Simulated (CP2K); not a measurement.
# BH3O2S (SMILES OB(O)S) at GFN2-xTB

What is the energy change on altering one bond length of BH3O2S at GFN2-xTB? 

Program for the calculation: CP2K 2026.2.

## (1) The structure to begin with

The species is BH3O2S (7 atoms), typed as a singlet with charge 0. As SMILES, `OB(O)S`. The coordinates come from a PBE0-D4/def2-TZVP relaxation.

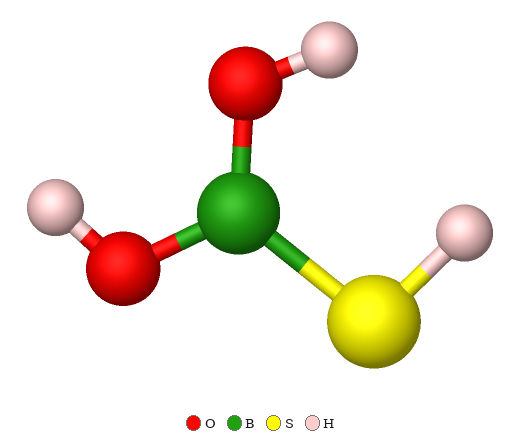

Viewed from a chosen angle; oxygen red, boron green, sulfur yellow, hydrogen pink.

## (2) Energy and gradient at GFN2-xTB

Contents of job.inp:

```
&GLOBAL
 PROJECT_NAME job
 RUN_TYPE ENERGY_FORCE
 PRINT_LEVEL MEDIUM
&END GLOBAL

&FORCE_EVAL
 METHOD Quickstep
 &DFT
  ! Quickstep
  &QS
   METHOD XTB
   EPS_DEFAULT 1.0E-10
   &XTB
    GFN_TYPE TBLITE
    &TBLITE
     METHOD GFN2
    &END TBLITE
    CHECK_ATOMIC_CHARGES F
   &END XTB
  &END QS
  &POISSON
   PERIODIC NONE
   POISSON_SOLVER ANALYTIC
  &END POISSON
  ! self-consistent field
  &SCF
   SCF_GUESS ATOMIC
   EPS_SCF 1.0E-07
   MAX_SCF 150
   ADDED_MOS 2
   &DIAGONALIZATION
    ALGORITHM STANDARD
   &END DIAGONALIZATION
   &MIXING
    METHOD DIRECT_P_MIXING
    ALPHA 0.4
   &END MIXING
  &END SCF
  ! extra output
  &PRINT
   &MOMENTS
    PERIODIC F
    REFERENCE COM
    MAX_MOMENT 1
   &END MOMENTS
   &MO ON
    ENERGIES T
    OCCUPATION_NUMBERS T
    NDIGITS 6
    &EACH
     QS_SCF 0
    &END EACH
    ADD_LAST NUMERIC
   &END MO
   &HIRSHFELD OFF
   &END HIRSHFELD
  &END PRINT
 &END DFT
 ! structure
 &SUBSYS
  ! box in angstrom
  &CELL
   ABC 17.8 18.8 19.8
   PERIODIC NONE
  &END CELL
  &COORD
   O     -0.283300     1.152600     0.105100
   B      0.166200    -0.131200     0.213700
   O      0.876900    -0.492700     1.311200
   S     -0.103900    -1.457900    -1.015800
   H     -0.778200     1.346400    -0.691200
   H      0.989800     0.239500     1.923800
   H     -0.806400    -0.724800    -1.892600
  &END COORD
  &TOPOLOGY
   &CENTER_COORDINATES
   &END CENTER_COORDINATES
  &END TOPOLOGY
 &END SUBSYS
 ! extra output
 &PRINT
  &FORCES ON
  &END FORCES
 &END PRINT
&END FORCE_EVAL
```

Launch:

```console
OMP_NUM_THREADS=1 cp2k.psmp -i job.inp -o job.out
```

The log of the run:

```text
CP2K| version string:                                       CP2K version 2026.2
 CP2K| Input file name                                                   job.inp

 GLOBAL| Basis set file name                                           BASIS_SET
 GLOBAL| Potential file name                                           POTENTIAL
 GLOBAL| Coordinate file name                                      __STD_INPUT__
 GLOBAL| Method name                                                        CP2K
 GLOBAL| Project name                                                        job
 GLOBAL| Run type                                                   ENERGY_FORCE
 GLOBAL| FFT library                                                       FFTW3
 GLOBAL| Diagonalization library                                       ScaLAPACK
 GLOBAL| Global print level                                               MEDIUM
 GLOBAL| Total number of message passing processes                             1
 GLOBAL| Number of threads for this process                                    1
 GLOBAL| CPU model name                                                  UNKNOWN

[... 48 lines left out ...]
 xTB| tblite SCC mixer min weight:                                     1.000E+00
[... 1 line left out ...]
 xTB| tblite SCC mixer weight factor:                                  1.000E-02
[... 155 lines left out ...]
  *** SCF run converged in    16 steps ***
[... 2 lines left out ...]
  Repulsive potential energy:                                   0.07661485001136
[... 1 line left out ...]
  Self-consistent dispersion energy:                           -0.00291875411393
[... 2 lines left out ...]
  Electronic entropic energy:                                  -0.00000000000000
[... 2 lines left out ...]
  Total energy:                                               -14.24280030894061
[... 14 lines left out ...]
 TB_DIPOLE| Dipole type                                             non-periodic
[... 1 line left out ...]
 TB_DIPOLE| Moment [a.u.]          -0.37205162       0.89426132      -0.18337672
[... 1 line left out ...]
 TB_DIPOLE| Derivative [a.u.]       0.00000000       0.00000000       0.00000000
[... 55 lines left out ...]
 -------------------------------------------------------------------------------
```

Wall time 0.42 s (1 thread of Arm Neoverse N1, shared host); peak memory 0.14 GiB.

## (3) The distorted shape at the same level

Contents of run.inp:

```
&global
    project run
    run_type ENERGY_FORCE
    print_level MEDIUM
&end global

&force_eval
    method QS
    &dft
        &qs
            method XTB
            eps_default 1.0E-10
            &xtb
                gfn_type TBLITE
                &tblite
                    method GFN2
                &end tblite
                check_atomic_charges F
            &end xtb
        &end qs
        &poisson
            periodic NONE
            poisson_solver ANALYTIC
        &end poisson
        &scf
            scf_guess ATOMIC
            eps_scf 1.0E-07
            max_scf 150
            added_mos 2
            &diagonalization
                algorithm STANDARD
            &end diagonalization
            &mixing
                method DIRECT_P_MIXING
                alpha 0.4
            &end mixing
        &end scf
        &print
            &moments
                periodic F
                reference COM
                max_moment 1
            &end moments
            &mo ON
                energies T
                occupation_numbers T
                ndigits 6
                &each
                    qs_scf 0
                &end each
                add_last NUMERIC
            &end mo
            &hirshfeld OFF
            &end hirshfeld
        &end print
    &end dft
    &subsys
        &cell
            abc 18.2 20.1 19.8
            periodic NONE
        &end cell
        &coord
            O     -0.732802     2.436407    -0.003501
            B      0.166200    -0.131200     0.213700
            O      0.876900    -0.492700     1.311200
            S     -0.103900    -1.457900    -1.015800
            H     -1.227702     2.630207    -0.799801
            H      0.989800     0.239500     1.923800
            H     -0.806400    -0.724800    -1.892600
        &end coord
        &topology
            &center_coordinates
            &end center_coordinates
        &end topology
    &end subsys
    &print
        &forces ON
        &end forces
    &end print
&end force_eval
```

Launch:

```console
OMP_NUM_THREADS=1 cp2k.psmp -i run.inp -o run.out
```

The log of the run:

```text
CP2K| version string:                                       CP2K version 2026.2
 CP2K| Input file name                                                   run.inp

 GLOBAL| Basis set file name                                           BASIS_SET
 GLOBAL| Potential file name                                           POTENTIAL
 GLOBAL| Coordinate file name                                      __STD_INPUT__
 GLOBAL| Method name                                                        CP2K
 GLOBAL| Project name                                                        run
 GLOBAL| Run type                                                   ENERGY_FORCE
 GLOBAL| FFT library                                                       FFTW3
 GLOBAL| Diagonalization library                                       ScaLAPACK
 GLOBAL| Global print level                                               MEDIUM
 GLOBAL| Total number of message passing processes                             1
 GLOBAL| Number of threads for this process                                    1
 GLOBAL| CPU model name                                                  UNKNOWN

[... 48 lines left out ...]
 xTB| tblite SCC mixer min weight:                                     1.000E+00
[... 1 line left out ...]
 xTB| tblite SCC mixer weight factor:                                  1.000E-02
[... 179 lines left out ...]
  *** SCF run converged in    40 steps ***
[... 2 lines left out ...]
  Repulsive potential energy:                                   0.06383698230561
[... 1 line left out ...]
  Self-consistent dispersion energy:                           -0.00275696763734
[... 2 lines left out ...]
  Electronic entropic energy:                                  -0.00000000003419
[... 2 lines left out ...]
  Total energy:                                               -14.05188354709228
[... 14 lines left out ...]
 TB_DIPOLE| Dipole type                                             non-periodic
[... 1 line left out ...]
 TB_DIPOLE| Moment [a.u.]           0.25985453      -1.14604097      -0.16143724
[... 1 line left out ...]
 TB_DIPOLE| Derivative [a.u.]       0.00000000       0.00000000       0.00000000
[... 54 lines left out ...]
 -------------------------------------------------------------------------------
```

It took 0.46 s on 1 thread of Arm Neoverse N1, shared host; peak memory 0.14 GiB.

## (4) Results

Level: GFN2-xTB.

```
                                                         quantity         value
                                        first shape: total energy  -14.24280 Eh
           first shape: dipole moment (from atomic charges alone)        2.51 D
                                         first shape: HOMO energy     -10.56 eV
                                         first shape: LUMO energy      -4.92 eV
                                       first shape: HOMO–LUMO gap       5.65 eV
                            first shape: largest force on an atom    0.638 eV/Å
                                    distorted shape: total energy  -14.05188 Eh
       distorted shape: dipole moment (from atomic charges alone)        3.01 D
                                     distorted shape: HOMO energy     -10.29 eV
                                     distorted shape: LUMO energy      -9.17 eV
                                   distorted shape: HOMO–LUMO gap       1.12 eV
                        distorted shape: largest force on an atom    2.927 eV/Å
energy change with the O1–B2 bond stretched from 1.365 to 2.729 Å      5.195 eV
```

What this shows: One bond (distorted shape) is far stretched, which a spin-restricted single reference describes badly. With the O1–B2 bond stretched from 1.365 to 2.729 Å the energy rises by 5.20 eV (120 kcal/mol). The first shape isn't relaxed at this level, so the change isn't measured from a minimum. A restricted reference can't describe the breaking bond well at this length. The largest force (first shape) is 0.64 eV/Å: the shape isn't a stationary point for this species at this level. Mulliken charges (first shape) run from -0.48 on O1 to +0.49 on B2.
